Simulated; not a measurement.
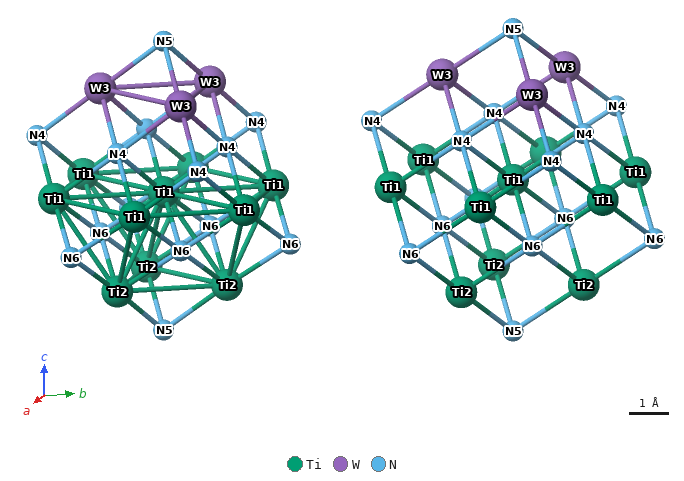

Two geometries of crystalline Ti$_{2}$WN$_{3}$ (a generated structure, set up in P-3m1) (coarse preliminary run), drawn at one scale. One is the start of a relaxation, the other its converged end. The picture is a ball-and-stick view of the atoms within 4.2 Å of the atom that moves most (axes of the cell of the calculation), seen slightly off an axis.

These are results of DFT PBE, scalar-relativistic, plane waves, PAW, not measurements. Set-up: plane-wave cutoff 420 eV; k-point mesh 6 × 6 × 2; occupations gaussian; smearing width 0.1 eV; collinear spin; cell and atoms relaxed; force threshold 0.04 eV/Å; at most 70 steps.

Q: Which one is relaxed?

A: The left one is the relaxed one. The largest moves relative to the cell, 0.097 Å, are those of Ti1 and Ti2. Ti1 goes along −c. Largest moves by element: Ti 0.097 Å, N 0.075 Å. W stays in place. Cell: a = b 3.307 → 2.962 Å (−10.4 %), c 8.100 → 7.734 Å (−4.5 %). Volume −23.4 %. Some distances before and after: Ti1–Ti2 3.307 → 2.934 Å, Ti1–Ti1 3.307 → 2.962 Å, W3–W3 3.307 → 2.962 Å, Ti1–N6 2.338 → 2.084 Å. Among the angles between lasting bonds that change: W3–N5–W3 90.0° → 85.2°, N4–W3–N4 90.0° → 85.2°, N4–W3–N5 90.0° → 94.8°. The space group stays P-3m1 (No. 164). Over 8 accepted moves (10 points after the start) the energy falls by 541 meV per atom. The largest force component goes from 0.4 to 0.038 eV/Å. Pressure: −44.81 GPa at the start and −0.23 GPa at the end. The line search rejected the trial step at point 5 of the run. The SCF was repeated once at an unchanged geometry on a basis and grid sized afresh for the cell, which shifted the energy by 2.9 meV per atom at most. The program noted that the starting moments weren't kept. Cost: 74 s on 1 thread of Arm Neoverse V1, with other jobs on the host, peak memory 0.4 GiB.

Limits of the set-up: the k-point mesh is coarse for a cell with partly filled bands.
